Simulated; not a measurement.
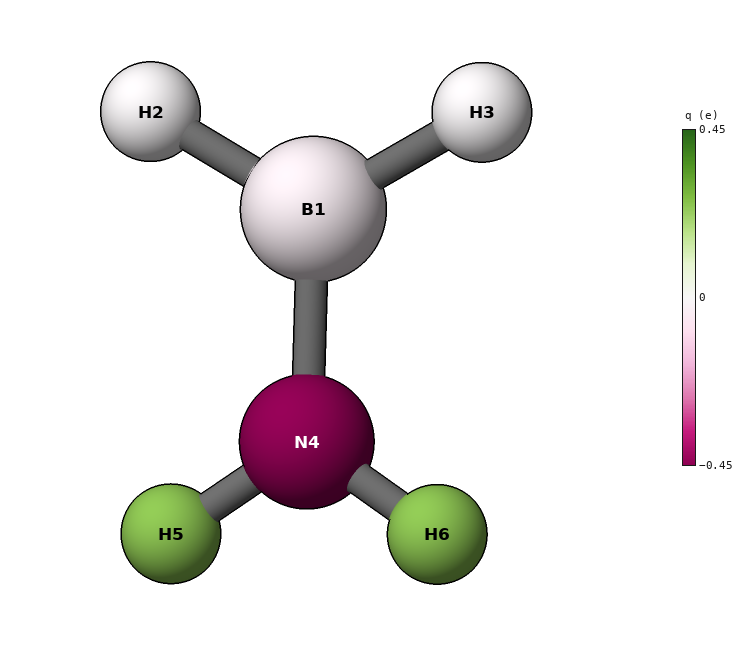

Atoms are coloured by their Mulliken charges. Computed geometry: PBE0-D4/def2-TZVP optimisation. Method: RKS PBE0-D4/def2-TZVP.

Give the Mulliken charges atom by atom.

```json
{"atom": "B1", "value (e)": "−0.03"}
{"atom": "H2", "value (e)": "−0.01"}
{"atom": "H3", "value (e)": "−0.01"}
{"atom": "N4", "value (e)": "−0.44"}
{"atom": "H5", "value (e)": "0.24"}
{"atom": "H6", "value (e)": "0.24"}
```

Mulliken values depend strongly on the basis set and can even reverse the polarity of a bond.

Timing: the PBE0-D4/def2-TZVP vibrational analysis behind this (6 atoms in its input) needed 9 s (wall time) on 4 threads of Arm Neoverse V1. The host was shared with other jobs. The program was a development build.
